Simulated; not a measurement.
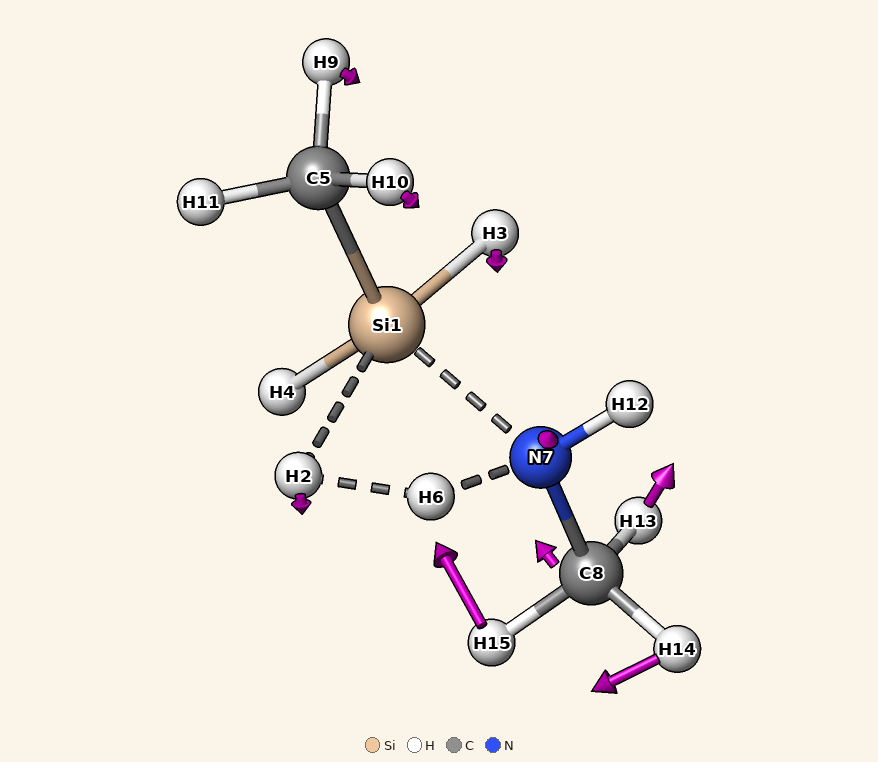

The arrows show one normal mode. Broken sticks mark bonds that form or break. Harmonic vibrations computed with RKS PBE0-D4/def2-TZVP at a stationary point of the same level. It is a saddle point of order 1.

### Estimate its harmonic wavenumber.

242 cm⁻¹; it is mode 6 of 39 counted from the lowest.

The PBE0-D4/def2-TZVP vibrational analysis behind this (15 atoms in its input) took 4.3 min of wall time on 8 threads of Intel Xeon at 2.5 GHz. The host was shared, so the time is rough. The program was a development build.
